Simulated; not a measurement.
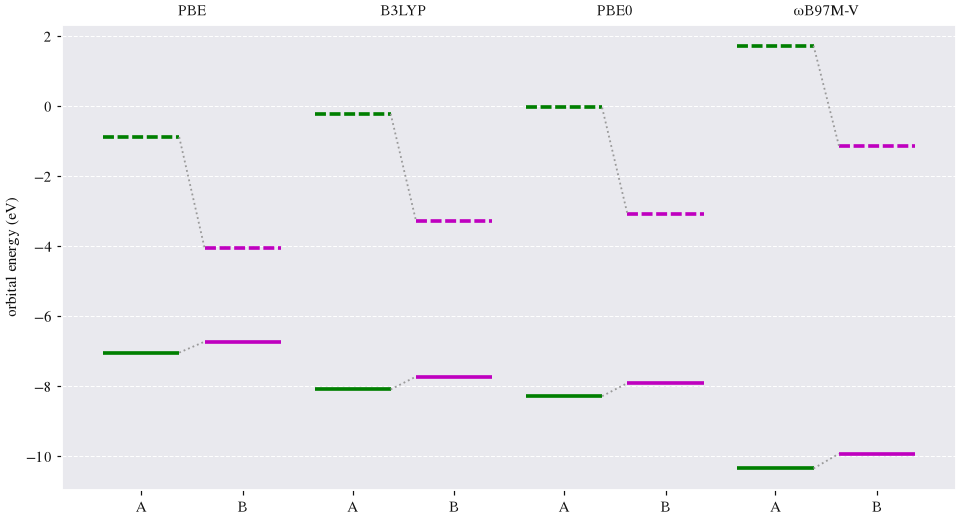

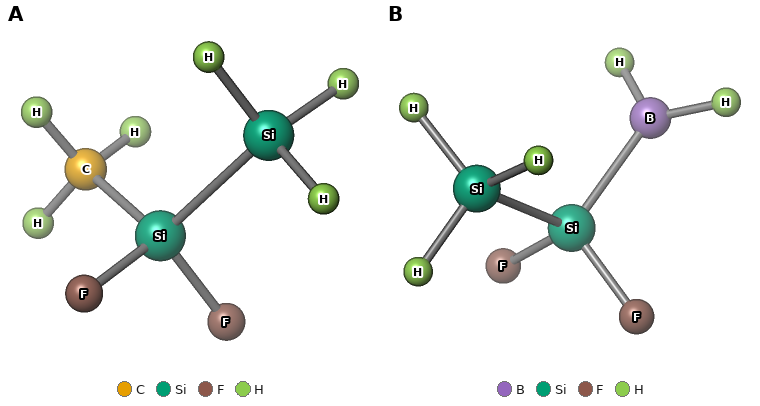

One change: A, CH₆F₂Si₂ (SMILES C[Si](F)(F)[SiH3]), becomes B, BSi₂H₅F₂ (SMILES B[Si](F)(F)[SiH3]). CH₃ on Si is replaced by BH₂. HOMO (solid) and LUMO (dashed) computed in def2-TZVPP at PBE0-D4/def2-TZVP geometries, both minima by their frequencies, gas phase. Empty levels above zero depend strongly on the basis.

What does the change do to HOMO and LUMO?

PBE: the HOMO rises by 0.31 eV, the LUMO falls by 3.17 eV, and the separation goes from 6.16 to 2.67 eV. B3LYP: the HOMO rises by 0.37 eV, the LUMO falls by 3.06 eV, and the separation goes from 7.87 to 4.45 eV. PBE0: the HOMO rises by 0.37 eV, the LUMO falls by 3.05 eV, and the separation goes from 8.24 to 4.82 eV. ωB97M-V: the HOMO rises by 0.42 eV, the LUMO falls by 2.86 eV, and the separation goes from 12.07 to 8.79 eV.

Do the functionals agree on the effect?

They agree on the direction for both levels; the HOMO shift lies between 0.31 and 0.42 eV and the LUMO shift between −3.17 and −2.86 eV, while the separations themselves differ by up to 6.1 eV between functionals.
